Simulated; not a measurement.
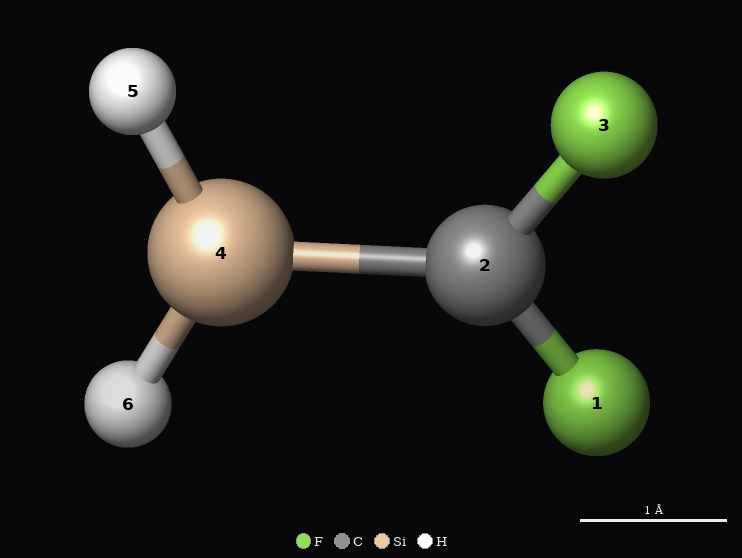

Source: calculation with the program.

Geometry: atoms displaced at random (about 0.03 Å) from a stationary point of GFN2-xTB.

Q: Describe the coordination of atom 4.

A: Si4 has 3 neighbours (C2 at 1.82, H5 at 1.39, H6 at 1.41 Å); the arrangement is trigonal planar.

Q: How are the neighbours of atom 2 arranged?

A: C2 has 3 neighbours (F1 at 1.32, F3 at 1.40, Si4 at 1.82 Å); the arrangement is trigonal planar.

Timing: the CCSD(T)/def2-TZVPP run behind this (6 atoms in its input) took 1.8 min (wall time) on 4 threads (processor not recorded). The program was a development build.
